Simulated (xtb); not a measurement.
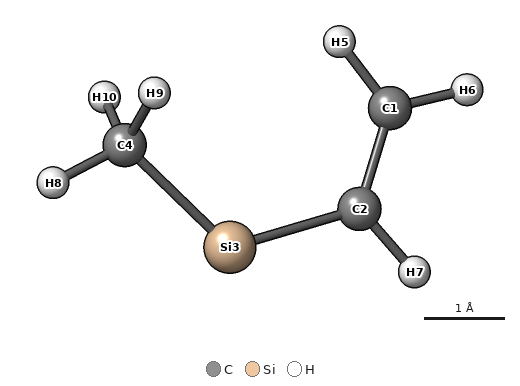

Fig. 1: The input geometry (ball-and-stick view, seen at a tilt; atoms are numbered from 1 in the order of the input). Bond lengths as drawn: C–C 1.35 Å, C–H 1.08 to 1.09 Å and C–Si 1.84 to 1.91 Å.

C₃H₆Si: calculation of the molecule and its ions (part 1 of 2)

C₃H₆Si, multiplicity 3, SMILES C=C[Si]C, computed with GFN1-xTB, ALPB solvent benzene (xtb 6.7.1).

The run did not end well. The geometry was optimised with GFN2-xTB/ALPB(benzene).

**What the program printed**
```
* xtb version 6.7.1
   ID    Z sym.   atoms
    1    6 c      1, 2, 4
    2   14 si     3
    3    1 h      5-10

           -------------------------------------------------
          |                Calculation Setup                |
           -------------------------------------------------

          program call               : xtb coord --alpb benzene -u 2 --vipea --parallel 1
          coordinate file            : coord
          omp threads                :                     1

           -------------------------------------------------
          |                 G F N 1 - x T B                 |
           -------------------------------------------------

      * Hamiltonian:
        H0-scaling (s, p, d)           1.850000    2.250000    2.000000
        zeta-weighting                 0.000000
      * Dispersion:
        s8                             2.400000
        a1                             0.630000
        a2                             5.000000
        s9                             0.000000
      * Repulsion:
        kExp                           1.500000
        rExp                           1.000000
      * Coulomb:
        alpha                          2.000000
        third order                    atomic
        anisotropic                    false
      * Halogen bond correction:
        rad-scale                      1.300000
        damping                        0.440000

      * Solvation model:               ALPB
        Solvent                        benzene
        Parameter file                 internal GFN1-xTB/ALPB
        Dielectric constant                7.0000E+00
        Reference state                gsolv [1 M gas/solution]
        Free energy shift                  5.0562E-03 Eh       3.1728E+00 kcal/mol
        Temperature                        2.9815E+02 K
        Density                            8.6700E-01 kg/L
        Solvent mass                       7.8110E+01 g/mol
        Interaction kernel             P16
        Born radius scaling (c1)           1.7593E+00
        Born radii integrator          GBOBC
        Born offset                        0.0000E+00 a0       0.0000E+00 AA
        H-bond correction              false
        Ion screening                  false
        Surface tension                    1.0000E-05 Eh       1.5569E+01 dyn/cm
        Grid points                               230 per atom

          ...................................................
          :                      SETUP                      :
          :.................................................:
          :  # basis functions                  34          :
          :  # atomic orbitals                  33          :
          :  # shells                           21          :
          :  # electrons                        22          :
          :  # halogen bonds                     0          :
          :  max. iterations                   250          :
          :  Hamiltonian                  GFN1-xTB          :
          :  restarted?                      false          :
          :  GBSA solvation                   true          :
          :  PC potential                    false          :
          :  electronic temp.          300.0000000     K    :
          :  accuracy                    1.0000000          :
          :  -> integral cutoff          0.2500000E+02      :
          :  -> integral neglect         0.1000000E-07      :
          :  -> SCF convergence          0.1000000E-05 Eh   :
          :  -> wf. convergence          0.2000000E-04 e    :
          :  Broyden damping             0.4000000          :
          :  net charge                          0          :
          :  unpaired electrons                  2          :
          ...................................................

 iter      E             dE          RMSdq      gap      omega  full diag
   1    -11.3903828 -0.113904E+02  0.799E+00    1.95       0.0  T
   2    -11.4033395 -0.129567E-01  0.508E+00    1.84       1.0  T
   3    -11.3977543  0.558520E-02  0.773E-01    1.87       1.0  T
   4    -11.4046834 -0.692915E-02  0.283E-01    1.83       1.0  T
   5    -11.4051259 -0.442465E-03  0.360E-02    1.84       1.0  T
   6    -11.4051325 -0.663588E-05  0.109E-02    1.84       2.9  T
   7    -11.4051327 -0.162863E-06  0.399E-03    1.83       7.9  T
   8    -11.4051327 -0.935897E-08  0.141E-03    1.83      22.5  T
   9    -11.4051327 -0.113080E-07  0.184E-04    1.83     172.0  T
  10    -11.4051327 -0.190576E-09  0.100E-05    1.83    3152.9  T

   *** convergence criteria satisfied after 10 iterations ***

         #    Occupation            Energy/Eh            Energy/eV
      -------------------------------------------------------------
         1        2.0000           -0.6317262             -17.1901
       ...           ...                  ...                  ...
         6        2.0000           -0.5185059             -14.1093
         7        2.0000           -0.5121800             -13.9371
         8        2.0000           -0.4842310             -13.1766
         9        2.0000           -0.4338597             -11.8059
        10        2.0000           -0.4320840             -11.7576
        11        1.0000           -0.3479052              -9.4670
        12        1.0000           -0.2862829              -7.7902 (HOMO)
        13                         -0.2188569              -5.9554 (LUMO)
        14                         -0.1822625              -4.9596
        15                         -0.1490898              -4.0569
        16                         -0.0984957              -2.6802
        17                         -0.0921986              -2.5089
       ...                                ...                  ...
        33                          0.8109674              22.0675
      -------------------------------------------------------------
                  HL-Gap            0.0674260 Eh            1.8348 eV
             Fermi-level           -0.3212823 Eh           -8.7425 eV

 transition dipole moment (au) for excitation:          11          12
     X       Y       Z
   0.3600   0.1184   0.2170  total (au/Debye):    0.437   1.110
 dE (eV)             :    1.677
 oscillator strength :  0.11080E-01

 SCC (total)                   0 d,  0 h,  0 min,  0.008 sec
 SCC setup                      ...        0 min,  0.000 sec (  2.469%)
 Dispersion                     ...        0 min,  0.000 sec (  0.334%)
 classical contributions        ...        0 min,  0.000 sec (  0.108%)
 integral evaluation            ...        0 min,  0.002 sec ( 18.865%)
 iterations                     ...        0 min,  0.002 sec ( 21.564%)
 molecular gradient             ...        0 min,  0.003 sec ( 34.972%)
 printout                       ...        0 min,  0.002 sec ( 21.607%)

         :::::::::::::::::::::::::::::::::::::::::::::::::::::
         ::                     SUMMARY                     ::
         :::::::::::::::::::::::::::::::::::::::::::::::::::::
         :: total energy             -11.234892951745 Eh    ::
         :: total w/o Gsasa/hb       -11.231727380184 Eh    ::
         :: gradient norm              0.043597977720 Eh/a0 ::
         :: HOMO-LUMO gap              1.834755480569 eV    ::
         ::.................................................::
         :: SCC energy               -11.405132691005 Eh    ::
         :: -> electrostatic           0.002453457351 Eh    ::
         :: -> Gsolv                  -0.003702764405 Eh    ::
         ::    -> Gelec               -0.000537192845 Eh    ::
         ::    -> Gsasa               -0.008221729738 Eh    ::
         ::    -> Ghb                  0.000000000000 Eh    ::
         ::    -> Gshift               0.005056158178 Eh    ::
         :: repulsion energy           0.173446286488 Eh    ::
         :: dispersion energy         -0.003206547228 Eh    ::
         :: halogen bond corr.         0.000000000000 Eh    ::
         :: add. restraining           0.000000000000 Eh    ::
         :: total charge              -0.000000000000 e     ::
         :::::::::::::::::::::::::::::::::::::::::::::::::::::

           -------------------------------------------------
          |        vertical delta SCC IP calculation        |
           -------------------------------------------------

 iter      E             dE          RMSdq      gap      omega  full diag
   1    -11.0587124 -0.110587E+02  0.210E+00    1.68       0.0  T
   2    -11.0758413 -0.171288E-01  0.126E+00    1.58       1.0  T
   3    -11.0766654 -0.824151E-03  0.565E-01    1.58       1.0  T
   4    -11.0766837 -0.183182E-04  0.117E-01    1.59       1.0  T
   5    -11.0767281 -0.443995E-04  0.439E-02    1.59       1.0  T
   6    -11.0767410 -0.129036E-04  0.822E-03    1.59       3.8  T
   7    -11.0767422 -0.113562E-05  0.228E-03    1.59      13.9  T
   8    -11.0767421  0.423493E-07  0.177E-03    1.59      17.9  T
   9    -11.0767422 -0.523432E-07  0.157E-04    1.59     201.1  T
  10    -11.0767422  0.646487E-10  0.954E-05    1.59     331.6  T
     SCC iter.                  ...        0 min,  0.002 sec
     gradient                   ...        0 min,  0.003 sec
------------------------------------------------------------------------
empirical IP shift (eV):    4.8455
delta SCC IP (eV):    4.0905
------------------------------------------------------------------------
           -------------------------------------------------
          |        vertical delta SCC EA calculation        |
           -------------------------------------------------

 iter      E             dE          RMSdq      gap      omega  full diag
   1    -11.6751035 -0.116751E+02  0.333E+00    1.77       0.0  T
   2    -11.7051730 -0.300695E-01  0.212E+00    1.95       1.0  T
   3    -11.7300181 -0.248451E-01  0.227E+00    2.14       1.0  T
   4    -11.7338612 -0.384308E-02  0.206E+00    2.20       1.0  T
   5    -11.8054516 -0.715904E-01  0.214E+00    3.05       1.0  T
   6    -12.1028859 -0.297434E+00  0.375E+00    3.89       1.0  T
   7    -11.7801844  0.322701E+00  0.190E+00    2.87       1.0  T
   8    -11.7487860  0.313984E-01  0.254E+00    2.40       1.0  T
   9    -11.7509221 -0.213609E-02  0.305E+00    2.45       1.0  T
  10    -11.7483320  0.259009E-02  0.212E+00    2.39       1.0  T
  11    -11.7532041 -0.487206E-02  0.175E+00    2.47       1.0  T
  12    -11.7785137 -0.253096E-01  0.170E+00    2.78       1.0  T
  13    -11.7702655  0.824816E-02  0.166E+00    2.69       1.0  T
  14    -11.7636971  0.656838E-02  0.163E+00    2.60       1.0  T
  15    -11.7495795  0.141176E-01  0.281E+00    2.40       1.0  T
  16    -11.8445915 -0.950121E-01  0.630E+00    2.97       1.0  T
  17    -11.7559609  0.886306E-01  0.361E+00    2.52       1.0  T
  18    -17.3091825 -0.555322E+01  0.169E+01    1.90       1.0  T
  19    -50.9117786 -0.336026E+02  0.213E+01    1.16       1.0  T
  20    -34.1617770  0.167500E+02  0.166E+01    1.37       1.0  T
  21   -134.2079453 -0.100046E+03  0.328E+01    1.34       1.0  T
  22   -158.6374736 -0.244295E+02  0.329E+01    1.24       1.0  T
  23   -158.7198424 -0.823688E-01  0.329E+01    1.21       1.0  T
  24   -158.0680547  0.651788E+00  0.518E+01    0.53       1.0  T
  25   -156.6672932  0.140076E+01  0.107E+02   12.63       1.0  T
  26   -156.4887117  0.178581E+00  0.112E+02   17.77       1.0  T
  27   -156.4911836 -0.247190E-02  0.107E+02   15.75       1.0  T
  28   -157.1116248 -0.620441E+00  0.768E+01    4.04       1.0  T
  29   -157.2079744 -0.963495E-01  0.779E+01    3.81       1.0  T
  30   -156.7088314  0.499143E+00  0.102E+02   11.03       1.0  T
  31   -156.5388319  0.169999E+00  0.129E+02   23.12       1.0  T
  32   -156.4543032  0.845288E-01  0.149E+02   36.31       1.0  T
  33   -156.4132525  0.410506E-01  0.157E+02   43.68       1.0  T
  34   -156.4201990 -0.694648E-02  0.156E+02   42.65       1.0  T
  35   -156.4806815 -0.604825E-01  0.150E+02   35.48       1.0  T
  36   -156.5597044 -0.790229E-01  0.145E+02   24.67       1.0  T
  37   -156.5711114 -0.114070E-01  0.145E+02   17.27       1.0  T
  38   -156.4616087  0.109503E+00  0.121E+02   21.89       1.0  T
  39   -156.3455332  0.116075E+00  0.876E+01    5.70       1.0  T
  40   -158.9505502 -0.260502E+01  0.538E+01    1.28       1.0  T
  41    -79.2678412  0.796827E+02  0.388E+01    4.73       1.0  T
  42   -156.6484273 -0.773806E+02  0.563E+01    0.63       1.0  T
  43    -47.5147373  0.109134E+03  0.327E+01    1.36       1.0  T
  44   -156.4171629 -0.108902E+03  0.491E+01    0.60       1.0  T
  45   -149.3181899  0.709897E+01  0.475E+01    1.12       1.0  T
  46   -115.4549669  0.338632E+02  0.416E+01    2.68       1.0  T
  47   -155.5352832 -0.400803E+02  0.481E+01    0.33       1.0  T
  48    -81.1826602  0.743526E+02  0.364E+01    1.50       1.0  T
  49   -154.7761227 -0.735935E+02  0.474E+01    0.23       1.0  T
  50    -11.7593450  0.143017E+03  0.129E+01    1.15       1.0  T
  51   -156.8782865 -0.145119E+03  0.454E+01    0.52       1.0  T
  52   -153.6685133  0.320977E+01  0.523E+01    7.80       1.0  T
  53   -156.6055216 -0.293701E+01  0.461E+01    0.15       1.0  T
  54   -153.4838922  0.312163E+01  0.463E+01    2.54       1.0  T
  55   -157.6079286 -0.412404E+01  0.410E+01    2.91       1.0  T
  56   -157.7120200 -0.104091E+00  0.408E+01    2.93       1.0  T
  57   -159.8231938 -0.211117E+01  0.349E+01    0.25       1.0  T
  58   -159.7937122  0.294816E-01  0.330E+01    0.11       1.0  T
  59   -160.5631507 -0.769438E+00  0.322E+01    2.04       1.0  T
  60   -159.2906007  0.127255E+01  0.362E+01    3.88       1.0  T
  61   -160.3305934 -0.103999E+01  0.332E+01    1.07       1.0  T
  62   -160.2803449  0.502485E-01  0.341E+01    1.56       1.0  T
  63   -160.1294094  0.150935E+00  0.333E+01    0.33       1.0  T
  64   -160.3009051 -0.171496E+00  0.335E+01    0.77       1.0  T
  65   -159.8595682  0.441337E+00  0.330E+01    0.35       1.0  T
```

Run time: the xtb run behind this (10 atoms in its input) lasted 0.26 s of wall time on one thread of Intel Xeon Platinum 8488C (Sapphire Rapids). The command was `xtb coord --alpb benzene -u 2 --vipea --parallel 1 > run.log 2> xtb.err`. The host was shared with other jobs, which can slow a run.
